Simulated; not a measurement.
# Random alloy of the polar orthorhombic (Pca2_1) HfO2-TiO2 line, x = 0.0625 (96 atoms), relaxed: mesh and functional compared

Which bonds does the relaxation leave, and how do the Kohn-Sham gap, forces and pressure change with k-mesh and functional?

Calculated with an electronic-structure code: Kohn-Sham DFT, PBE, PAW (set soft_2), plane waves; cutoff 420 eV, k-mesh 2×2×2, fermi-dirac smearing of 0.025 eV.

**The cell**

The cell holds 96 atoms: 30 Hf, 64 O and 2 Ti. Its edges and angles: a = 10.507 Å, b = 10.068 Å, c = 10.128 Å, α = 90.0°, β = 90.0°, γ = 90.0°. It derives from HfO2 (polar orthorhombic (Pca2_1) HfO2-TiO2) and TiO2, repeated 2×2×2. Polar orthorhombic (Pca2_1) HfO2-TiO2: 96 atoms, 2 of 32 Hf sites given to Ti at random, cell and internal coordinates interpolated linearly between the end members (Vegard's rule); not relaxed, displaced by a Gaussian of 0.02 Å. Lattice constants are starting values near those of PBE.

Cell and atoms were relaxed with PBE. The walk converged after 8 steps by the program's count, with a largest force component of 0.00860 eV/Å; it began at an r.m.s. force component of 0.52 eV/Å. The edges went from 10.507, 10.068, 10.128 to 10.582, 10.098, 10.179 Å, and the volume from 11.160 to 11.330 Å³ an atom (+1.5 %).

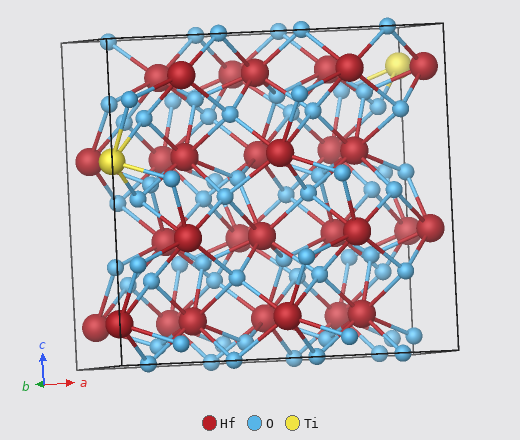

The relaxed cell. Some periodic images of atoms are drawn too.

The input of the reference single point:

```yaml
crystal:
  lattice:
    - [10.58172, -0.00377, -0.00308]
    - [-0.00361, 10.09801, -0.00475]
    - [-0.00297, -0.00478, 10.17906]
  atoms:
    - { symbol: Hf, position: [0.01655, 0.13383, 0.12802] }
    - { symbol: Hf, position: [0.4825, 0.36779, 0.37864] }
    - { symbol: Hf, position: [0.2654, 0.36783, 0.12813] }
    - { symbol: Hf, position: [0.23135, 0.13256, 0.38097] }
    [... 90 atom lines left out ...]
    - { symbol: O, position: [0.61398, 0.76941, 0.50422] }
    - { symbol: O, position: [0.89446, 0.73861, 0.75981] }
kpoints:
  mp_grid: { grid: [2, 2, 2] }
hamiltonian:
  xc: pbe
scf:
  occupations: { method: fermi_dirac, width: 0.025 }
output:
  forces: true
  stress: true
  populations: true
  dos:
    method: { smearing: { sigma: 0.08 } }
    de: 0.05
    projected: { site_lists: { Hf: [Hf], O: [O], Ti: [Ti] } }
  eigenvalues: true
  write_density: true
  write_potential: true
  volumetric_format: npy
```

**Bonds after relaxation**

Bonds by pair of elements; cutoffs follow the first minimum of g(r), held within bounds set by covalent radii, and pairs that aren't listed don't count as bonded:

```
pair A-B  cutoff (Å)  bonds  mean length (Å)  spread (Å)  shortest (Å)  B about A  A about B
    O-Hf        2.82    210             2.17        0.08          2.02       3.28          7
    O-Ti        2.64     14             2.11       0.176          1.85      0.219          7
```

How many atoms have how many bonded neighbours:

| element | mean | 3 | 4 | 7 |
| --- | --- | --- | --- | --- |
| Hf | 7 | 0 | 0 | 30 |
| O | 3.5 | 32 | 32 | 0 |
| Ti | 7 | 0 | 0 | 2 |

**Levels of theory**

Single points at the relaxed geometry:

| functional | k-mesh | Kohn-Sham gap (eV) | pressure (GPa) | r.m.s. force component (eV/Å) | SCF cycles | time |
| --- | --- | --- | --- | --- | --- | --- |
| PBE | 2×2×2 | 2.847 | 0.00 | 0.002 | 11 | 9.3 s |
| PBE | 2×3×3 | 2.847 | 0.00 | 0.002 | 11 | 14 s |
| PBE | 1×1×1 | 2.849 | 0.06 | 0.010 | 11 | 3.3 s |
| HSE06 | 1×1×1 | 4.462 | -5.89 | 0.067 | 26 | 45 s |
| r2SCAN | 2×2×2 | 3.196 | -5.73 | 0.031 | 11 | 12 s |
| PBEsol | 2×2×2 | 2.831 | -7.48 | 0.030 | 11 | 9.6 s |

The gap is that between the highest filled and lowest empty Kohn-Sham level on the run's k-points. Cutoffs: 420 eV for PBE, HSE06 and PBEsol; 500 eV for r2SCAN.

**Findings**

The Kohn-Sham gap is 2.85 eV with PBE on the 2×2×2 mesh and 2.85 eV on 2×3×3. On the 1×1×1 mesh HSE06 changes the gap by +1.61 eV against PBE. Carrying that shift over to the 2×3×3 mesh gives 2.85 + 1.61 = 4.46 eV, an estimate that takes the shift to be alike at all k-points. On the reference's mesh the gap changes with r2SCAN by +0.35 eV and PBEsol by -0.02 eV. Against the reference the pressure changes with r2SCAN by -5.7 GPa and PBEsol by -7.5 GPa; a negative change means a smaller volume than PBE would take. The denser mesh moves the energy by -0.0 meV/atom and the pressure by -0.00 GPa.

Limits: All single points share the geometry relaxed with PBE. One random arrangement of the atoms on their sites. Spin–orbit coupling is left out, which matters for the levels of the heavy elements. In some runs the program notes that the exchange threshold is loose for the stress and the SCF threshold is loose for the stress.

Measured cost of this study's runs, whether or not they are used above (Hf15TiO32, 96 atoms), all on 1 × NVIDIA H100 80GB HBM3 with 9 threads of AMD EPYC 7R13 (Zen 3), shared host:

| run | level | k-mesh | cutoff | wall time |
| --- | --- | --- | --- | --- |
| SCF | PBE | 2×2×2 | 420 eV | 5.4 s |
| cell relaxation | PBE | 2×2×2 | 420 eV | 39 s |
| SCF and DOS | PBE | 2×2×2 | 420 eV | 9.3 s |
| SCF and DOS | PBE | 2×3×3 | 420 eV | 14 s |
| SCF and DOS | PBE | 1×1×1 | 420 eV | 3.3 s |
| SCF and DOS | HSE06 | 1×1×1 | 420 eV | 45 s |
| SCF and DOS | r2SCAN | 2×2×2 | 500 eV | 12 s |
| SCF and DOS | PBEsol | 2×2×2 | 420 eV | 9.6 s |

[Logs are printed without paths, hosts, clocks, repeated set-up lines and the standing remarks that a program may print on its own settings, such as how far it seeks lower states.]

[Hosts, paths, dates, database ids (printed as entryN), source tags and the programs' standing remarks are cut or masked in the printed files.]
